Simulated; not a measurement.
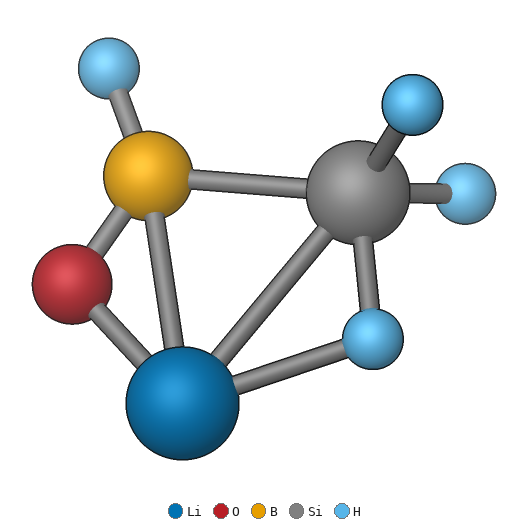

Rendered structure (ball-and-stick style). Every bond is drawn as one stick, whatever its order.

Computed geometry: PBE0-D4/def2-TZVP optimisation. No frequency run is at hand to confirm it as a minimum.

> Give the formula.

BH₄LiOSi, 8 atoms: 1 boron, 4 hydrogen, 1 lithium, 1 oxygen and 1 silicon.

> How many bonds of each kind are drawn?

3 Si–H, 1 Li–O, 1 B–H, 1 B–O, 1 Li–Si, 1 B–Si, 1 B–Li, 1 Li–H. Sticks follow a distance rule.

The parts below concern this one geometry. Atoms keep their numbers from picture to picture.

**Shape**

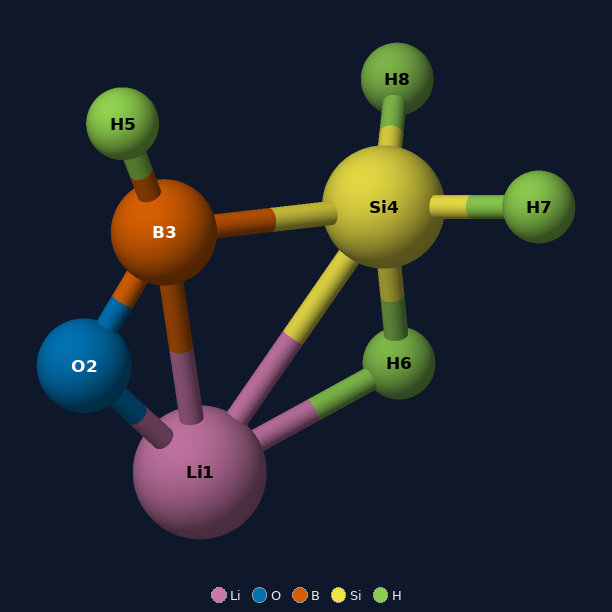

Numbered structure. No frequency run is at hand to confirm it as a minimum.

Give the bond lengths.

| bond | length (Å) |
| --- | --- |
| Li1–O2 | 1.720 |
| Li1–B3 | 2.415 |
| Li1–Si4 | 2.682 |
| Li1–H6 | 1.951 |
| O2–B3 | 1.302 |
| B3–Si4 | 2.105 |
| B3–H5 | 1.214 |
| Si4–H6 | 1.540 |
| Si4–H7 | 1.492 |
| Si4–H8 | 1.492 |

**Dipole moment**

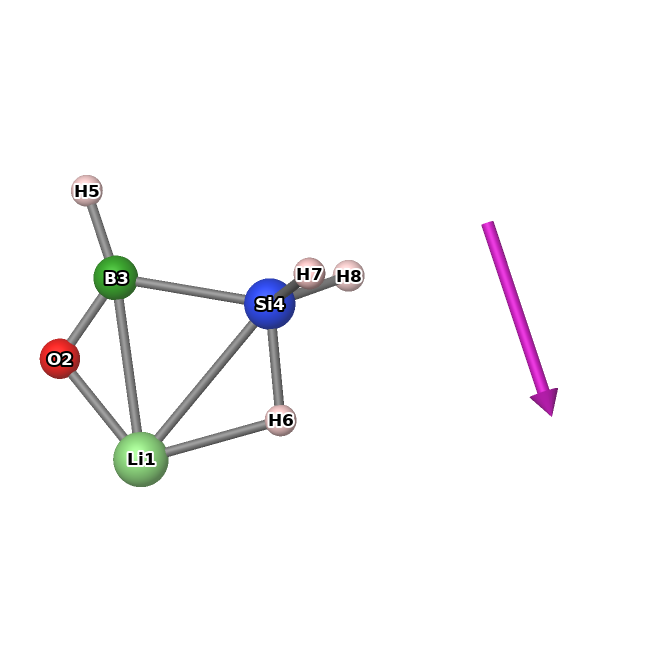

The arrow beside the molecule shows the direction of the dipole moment, from the negative to the positive end (its length means nothing). No frequency run is at hand to confirm it as a minimum. Properties computed with RKS PBE0-D4/def2-TZVP.

> How large is the dipole moment?

4.56 D; it points from the side of H5 to the side of Li1, H6 (the outermost atoms at the two ends).

**Charges**

The questions are on Mulliken charges. No frequency run is at hand to confirm it as a minimum. Method: RKS PBE0-D4/def2-TZVP.

> Which atom carries the highest charge (most positive or least negative)?

Li1 (0.75 e).

> And the lowest?

O2 (−0.60 e).

List the Mulliken charges.

```
atom  value (e)
 Li1       0.75
  O2      −0.60
  B3       0.13
 Si4      −0.08
  H5      −0.03
  H6      −0.15
  H7      −0.01
  H8      −0.01
```

**Electronic properties**

No frequency run is at hand to confirm it as a minimum. Properties computed with RKS PBE0-D4/def2-TZVPP.

> Estimate the dispersion correction.

−11.3 kJ/mol.

> Give the HOMO energy (Kohn–Sham orbital) at this level.

−6.05 eV.

> Estimate the HOMO–LUMO gap.

5.12 eV.

Mulliken values depend strongly on the basis set and can even reverse the polarity of a bond.

Wall time of the runs with 8 atoms in the input: PBE0-D4/def2-TZVPP, 2.8 s; PBE0-D4/def2-TZVP, 19 s. They ran on 2 threads of Arm Neoverse V2. Launch command: `dft run in.yaml --threads 2 --pin off --events-out ev --progress --plain --max-ram 4352MiB`. The times give a sense of scale, and aren't a controlled comparison. The hosts were shared with other jobs. The program was a development build.
